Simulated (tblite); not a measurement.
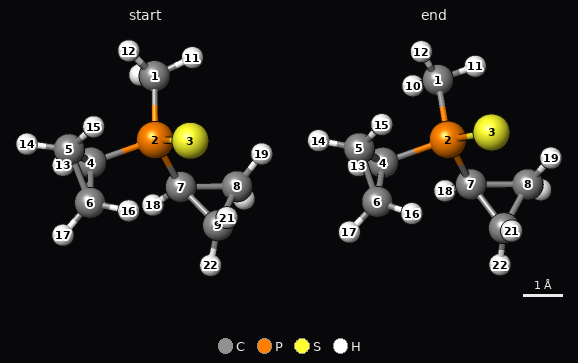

The structure of C7H13PS before (left) and after (right) a relaxation, at one scale.

The picture is a ball-and-stick view, seen from a free direction.

Computed with tblite 0.8.0, GFN2-xTB geometry optimisation, gas phase. 

Summarise the run.

Answer. The largest moves after the best rigid fit, 0.51 Å, are those of H atoms. By element the largest moves are H 0.51 Å, S 0.44 Å, C 0.21 Å, P 0.18 Å. Among the contacts that change: P–S 1.751 → 1.935 Å, C–H 1.130 → 1.081 Å, C–P 1.797 → 1.838 Å, C–C 1.533 → 1.501 Å. Among the angles between lasting bonds that change: C–P–C 113.1° → 103.3°, S–P–C 106.1° → 115.4°, C–P–C 112.4° → 103.9°. After 124 geometry steps the energy has fallen by 37.4 kcal/mol.

Run time: the GFN2-xTB geometry optimisation behind this (22 atoms in its input) took 0.91 s of wall time on one thread of Arm Neoverse V2, with a peak memory of 0.18 GiB. The host was shared with other jobs, which can slow a run.
